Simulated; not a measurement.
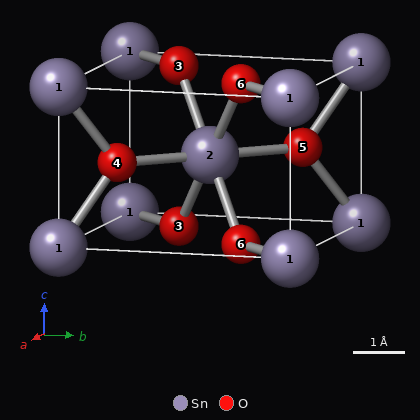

**Figure 1.** The structure as given in the input (ball-and-stick view of the cell of the calculation, seen slightly off an axis; atoms are numbered from 1 in the order of the input). An atom can appear more than once, as a periodic image.

# Single-point calculation, with input and output: SnO₂

The run: single-point calculation of SnO₂ (P4₂/mnm, 6 atoms in the cell). Method and program: DFT, PBE, plane waves, PAW, spin-orbit coupling.

The structure was built on a prototype by a generator; it need not be a known phase.

**Input**
```yaml
crystal:
  lattice:
    - [4.8265116508, 0.0, 0.0]
    - [0.0, 4.8265116508, 0.0]
    - [0.0, 0.0, 3.2391527716]
  atoms:
    - { symbol: Sn, position: [0.0, 0.0, 0.0] }
    - { symbol: Sn, position: [0.5, 0.5, 0.5] }
    - { symbol: O, position: [0.3065245299, 0.3065245299, 0.0] }
    - { symbol: O, position: [0.8065245299, 0.1934754701, 0.5] }
    - { symbol: O, position: [0.1934754701, 0.8065245299, 0.5] }
    - { symbol: O, position: [0.6934754701, 0.6934754701, 0.0] }
basis:
  ecutwfc: 420
  ecutrho_ratio: 4
kpoints:
  mp_grid: { grid: [6, 6, 10] }
hamiltonian:
  xc: pbe
scf:
  occupations: { method: gaussian, width: 0.05 }
  NELM: 0.3
  max_iter: 50
output:
  forces: true
  stress: true
magnetization:
  noncollinear: true
  spin_orbit: true
```

Command:
```bash
dft run input.yaml --threads 4 --pin off --max-ram 7168MiB --backend cpu --events-out ev --progress --plain --runs-dir out
```

**What the program printed**
```
Error: YAML parse error: error: line 22 column 3: unknown field `NELM`, expected one of max_iter, algorithm, n_extra_bands, self_checks, convergence, lower_state_search, omitted_lower_state_checks, lower_solution_reach, mixing, occupations, eigensolver, initial_density, exx
  --> <input>:22:3
   |
20 | scf:
21 |   occupations: { method: gaussian, width: 0.05 }
22 |   NELM: 0.3
   |   ^ unknown field `NELM`, expected one of max_iter, algorithm, n_extra_bands, self_checks, convergence, lower_state_search, omitted_lower_state_checks, lower_solution_reach, mixing, occupations, eigensolver, initial_density, exx
23 |   max_iter: 50
24 | output:
   |
```

**What the run reported**

| quantity | value |
| --- | --- |
| outcome | refused by the program |
| space group (tolerance 0.01 Å) | P4₂/mnm (136) |
| hardware | 4 threads of Arm Neoverse V1, 24 GiB of memory available, shared host |

**Diagnosis**

A setting was made wrong on purpose: a keyword of another program (`scf.NELM`). The program refused the input: “YAML parse error: error: line 22 column 3: unknown field `NELM`, expected one of max_iter, algorithm, n_extra_bands, self_checks, convergence, lower_state_search, omitted_lower_state_checks, lower_solution_reach, mixing, occupations, eigensolver, initial_density, exx --> <input>:22:3 | 20 | scf: 21 | occupations: { …”

Timing: the run behind this (6 atoms in its input) lasted 0.02 s of wall time on 4 threads of Arm Neoverse V1. The machine was shared with other jobs. The program was a development build.
